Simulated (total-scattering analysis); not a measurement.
# Partial pair functions of liquid Al₂O₃

The sample is liquid Al₂O₃ at 2500 K, 70 atoms in a periodic box. The method: ab initio molecular dynamics, DFT, PBE, plane waves, PAW, Langevin thermostat, no spin, fixed volume, run in the unnamed code. The density is 2.85 g/cm³, the mean pressure 4.1 GPa. All curves are averages over 1.8 ps. Such a short run of a small cell gives bond lengths well, but not slow rearrangements or the number of rare bonds. It starts from the last frame of a classical run.

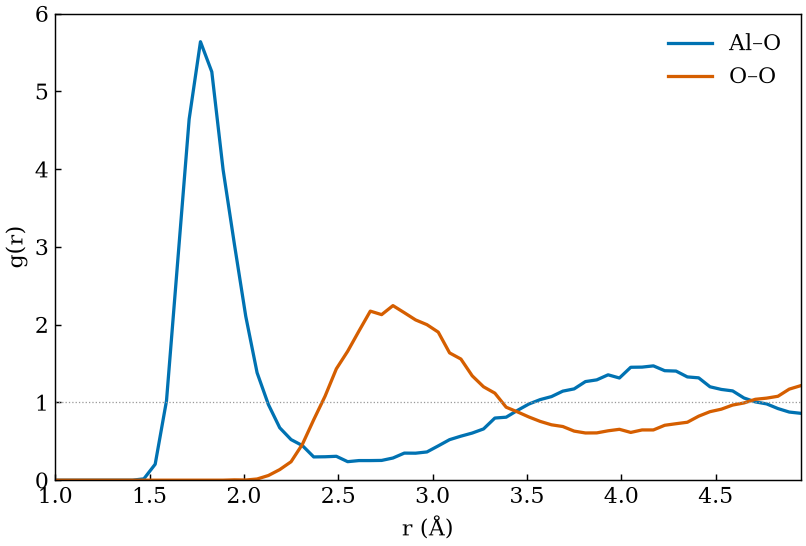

The Al–O curve has its first peak at 1.78 Å and its first minimum at 2.66 Å. Counting up to there gives 4.64 O atoms around each Al. Seen from O there are 3.09 Al: the same bonds, shared out over 1.50 times as many atoms. g(r) doesn't fall to zero there (it stays at 0.25), so the count depends somewhat on where the shell is taken to end. Al–Al is left out. O–O pairs mostly aren't bonded: their first peak is the distance between second neighbours. Where g is still large at the end of a shell, the count depends much on where that end is set.

```
pair a–b  first peak (Å)  end of the first shell (Å)  g there  b around a  a around b
    Al–O            1.78                        2.66     0.25        4.64        3.09
     O–O            2.78                        3.86     0.62       11.82       11.82
```

Unless a measurement is named, the values are calculated.

Run time: 85 min on 4 threads of Arm Neoverse V2, shared host (unnamed code, dynamics stopped short of 1619 steps, PBE, Al2O3, 70 atoms, k-mesh 1×1×1, cutoff 420 eV).
